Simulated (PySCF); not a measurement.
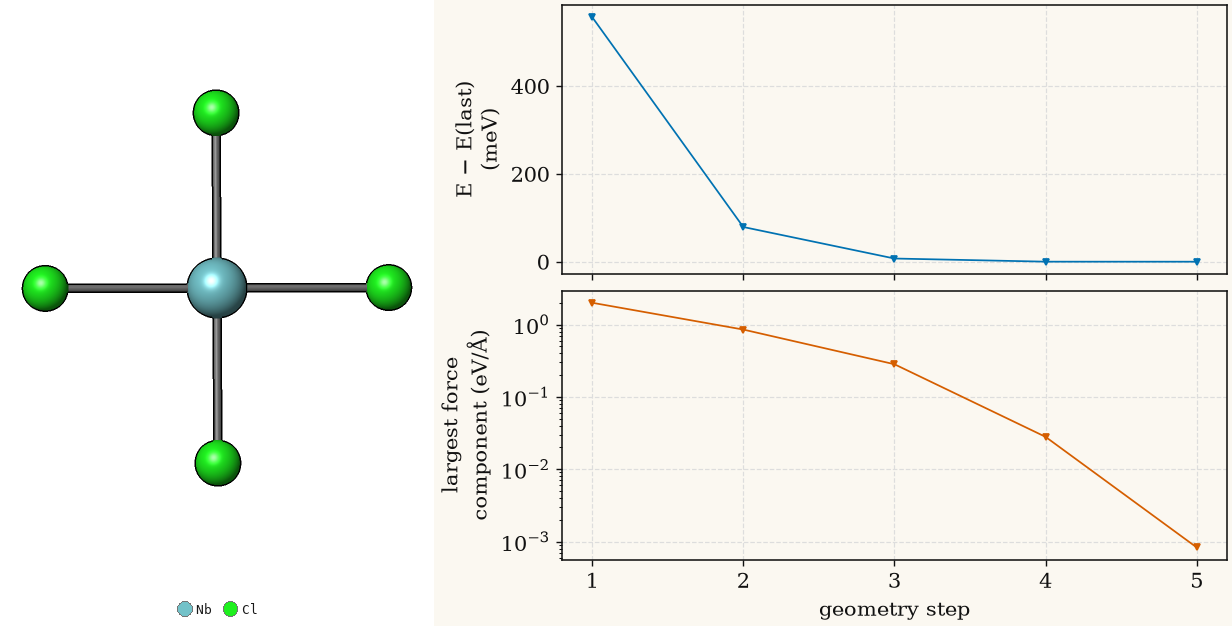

Beside the plot: the molecule at the start.

History of a geometry optimisation. The start has point group D4h, which is kept. A held symmetry can leave a saddle point.

The run: Cl4Nb molecule (charge +1), by PySCF, RKS-based B3LYP, Nb def2-SVP with ECP28, Cl def2-SVP; non-relativistic Hamiltonian with scalar-relativistic core potentials; density fitting.

> How did the optimisation end?

The optimisation met its thresholds at geometry 5, counting the start as the first. The energy fell by about 560 meV from the first step to the last. The largest force component goes from about 2 eV/Å at the start to 8 × 10⁻⁴ eV/Å at the end.

Cost: the PySCF run behind this (5 atoms in its input) took 10 s of wall time on 4 threads (processor not recorded).
